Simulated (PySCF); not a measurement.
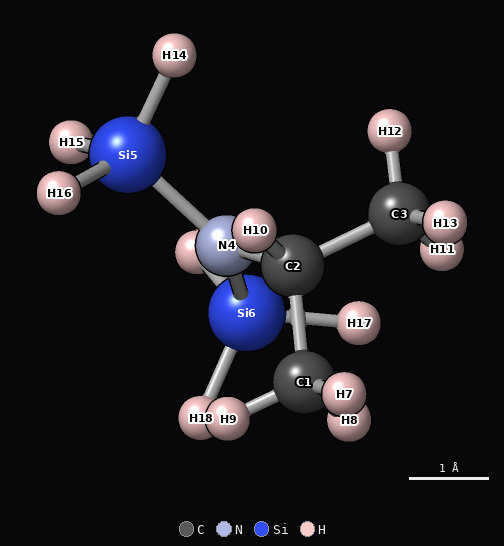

The structure as given in the input (ball-and-stick view, seen at a tilt; atoms are numbered from 1 in the order of the input). Bond lengths as drawn: C–C 1.53 Å, C–H 1.09 to 1.10 Å, C–N 1.46 Å, H–Si 1.46 to 1.47 Å and N–Si 1.73 to 1.74 Å.

Excited-state calculation, with input and output: C3H13NSi2

System: C3H13NSi2, SMILES CC(C)N([SiH3])[SiH3].
Method: TDDFT wB97X/def2-SVPD, vertical, gas phase, core orbitals frozen in the response (PySCF 2.14.0).

Some settings of this run were made unusual or wrong on purpose. The geometry comes from this level: GFN2-xTB.

Input:
```
{"job": {"kind": "uv", "xc": "wB97X", "basis": "def2-SVPD", "nstates": 25, "ntriplets": 0, "tda": false, "scf": {"guess": "random", "max_cycle": 90}}, "charge": 0, "multiplicity": 1}
C     -1.072686     1.010148     1.198904
C     -0.665288    -0.251531     0.444321
C     -1.683168    -0.589827    -0.643953
N      0.680133    -0.151878    -0.108341
Si     1.719647    -1.493290     0.250675
Si     1.147678     1.259145    -1.004839
H     -2.012711     0.846166     1.721922
H     -1.195382     1.842203     0.510439
H     -0.308354     1.270193     1.926974
H     -0.661705    -1.080415     1.164147
H     -1.759210     0.227017    -1.356169
H     -1.370666    -1.484326    -1.177241
H     -2.662844    -0.765316    -0.204999
H      1.102784    -2.730207    -0.248089
H      3.000684    -1.245017    -0.396357
H      1.875217    -1.598580     1.708196
H      0.056733     1.695129    -1.883273
H      1.493680     2.365705    -0.100866
H      2.305652     0.883930    -1.808914
```

The first line tells a small driver script what to run in PySCF; the rest is the geometry in Å.

Hardware: 1 CPU thread, shared host.

Run as:
```bash
OMP_NUM_THREADS=1 python <driver script> task.json out
```

Log:
```
start from random orthonormal orbitals
final grid: 138304 points
cycle   1  E = -675.8966296863  dE = -5.278e+02  |g| = 1.157e+01  |ddm| = 6.653e+03
cycle   2  E = -427.0341914522  dE =  2.489e+02  |g| = 1.676e+01  |ddm| = 6.154e+02
cycle   3  E = -701.1414963082  dE = -2.741e+02  |g| = 7.263e+00  |ddm| = 5.998e+02
cycle   4  E = -709.8201060580  dE = -8.679e+00  |g| = 9.940e+00  |ddm| = 1.343e+02
cycle   5  E = -741.3197540169  dE = -3.150e+01  |g| = 4.897e+00  |ddm| = 5.443e+01
cycle   6  E = -754.9221648164  dE = -1.360e+01  |g| = 1.299e+00  |ddm| = 5.708e+01
cycle   7  E = -755.4911114779  dE = -5.689e-01  |g| = 4.695e-01  |ddm| = 6.106e+00
cycle   8  E = -755.5494488687  dE = -5.834e-02  |g| = 1.013e-01  |ddm| = 1.327e+00
cycle   9  E = -755.5517831821  dE = -2.334e-03  |g| = 4.905e-02  |ddm| = 3.013e-01
cycle  10  E = -755.5523783392  dE = -5.952e-04  |g| = 1.716e-02  |ddm| = 1.123e-01
cycle  11  E = -755.5524625024  dE = -8.416e-05  |g| = 3.250e-03  |ddm| = 4.256e-02
cycle  12  E = -755.5524664187  dE = -3.916e-06  |g| = 1.048e-03  |ddm| = 1.063e-02
cycle  13  E = -755.5524667906  dE = -3.719e-07  |g| = 2.873e-04  |ddm| = 3.330e-03
cycle  14  E = -755.5524668167  dE = -2.609e-08  |g| = 5.938e-05  |ddm| = 1.016e-03
cycle  15  E = -755.5524668190  dE = -2.342e-09  |g| = 1.439e-05  |ddm| = 3.401e-04
cycle  16  E = -755.5524668192  dE = -1.291e-10  |g| = 4.077e-06  |ddm| = 7.429e-05
converged SCF energy = -755.5524668192

Static polarisability (au): isotropic 95.238, principal 87.799 97.134 100.781

Singlet excitations
state   eV       nm        f      main configurations
  1   6.3274    195.9   0.00095   H->L 0.66, H->L+1 0.25
  2   7.0384    176.2   0.01785   H->L+1 0.35, H->L+4 0.26, H->L 0.11
  3   7.2368    171.3   0.00516   H->L+3 0.71, H->L+4 0.12
  4   7.4654    166.1   0.01445   H->L+4 0.43, H->L+1 0.20, H->L 0.14
  5   7.7571    159.8   0.00317   H->L+2 0.31, H->L+7 0.22
  6   7.9961    155.1   0.00566   H->L+2 0.25, H->L+5 0.20, H->L+6 0.16
  7   8.2321    150.6   0.02011   H->L+8 0.46, H->L+2 0.18, H->L+6 0.09
  8   8.4222    147.2   0.03168   H->L+9 0.46, H->L+7 0.17, H->L+5 0.13
  9   8.5535    145.0   0.00276   H->L+7 0.24, H->L+8 0.20, H->L+6 0.20
 10   8.5998    144.2   0.02540   H->L+6 0.36, H->L+5 0.20, H->L+9 0.20
 11   8.7719    141.3   0.00036   H-2->L 0.28, H-1->L 0.18, H-2->L+1 0.17
 12   8.9202    139.0   0.02026   H-1->L 0.35, H-2->L 0.16, H-1->L+1 0.14
 13   9.1026    136.2   0.09422   H->L+10 0.36, H->L+11 0.19, H->L+12 0.16
 14   9.2386    134.2   0.00521   H-3->L 0.10, H->L+11 0.08
 15   9.2841    133.5   0.00456   H-4->L+1 0.12, H-1->L 0.11, H-4->L 0.11
 16   9.4282    131.5   0.04569   H-1->L+1 0.22, H-1->L 0.14
 17   9.4405    131.3   0.01359   H-3->L 0.19, H->L+10 0.16, H-2->L+3 0.09
 18   9.4791    130.8   0.02386   H-6->L+1 0.09, H-5->L 0.09, H-6->L 0.08
 19   9.5810    129.4   0.04370   H-2->L+3 0.20
 20   9.6795    128.1   0.01887   H-2->L+1 0.19, H-2->L 0.15, H-2->L+3 0.12
 21   9.7155    127.6   0.03982   H-1->L+3 0.16, H-4->L+3 0.10
 22   9.7721    126.9   0.05248   H-1->L+3 0.41, H->L+13 0.11
 23   9.7919    126.6   0.06201   H->L+13 0.23, H-1->L+4 0.21, H-4->L 0.10
 24   9.8922    125.3   0.10676   H->L+13 0.12, H-4->L 0.09, H-1->L+3 0.08
 25   9.9226    125.0   0.10038   H-1->L+4 0.18, H->L+12 0.12
```

Outcome:

- outcome: converged
- total energy: −755.552467 hartree
- HOMO: −9.12 eV
- LUMO: 2.07 eV
- dipole moment: 0.91 D
- mean polarisability: 95.24 a.u.
- lowest excitation: 6.33 eV
- wall time: 94 s
- peak memory: 1 GiB

Some settings of this run were drawn to be unusual or wrong. It converged; results that depend on the unusual settings are not reference values.

Hardware: one thread of Arm Neoverse V1. The machine was shared with other jobs.
